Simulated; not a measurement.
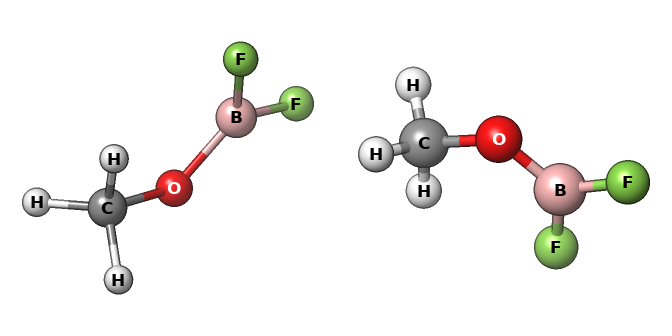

Simulated data, not a measurement (program: the program).

Both panels show the same species.

Which formula does it have?

CH3BF2O, 8 atoms: 1 carbon, 3 hydrogen, 1 boron, 2 fluorine and 1 oxygen.

How many sets of symmetry-equivalent atoms are there?

7: 1 B, 1 O, 1 C, 1 H, 1 F, 1 F, 2 H.

Timing: the PBE0-D4/def2-TZVP run behind this (8 atoms in its input) needed 75 s of wall time on 4 threads (processor not recorded). The program was a development build.
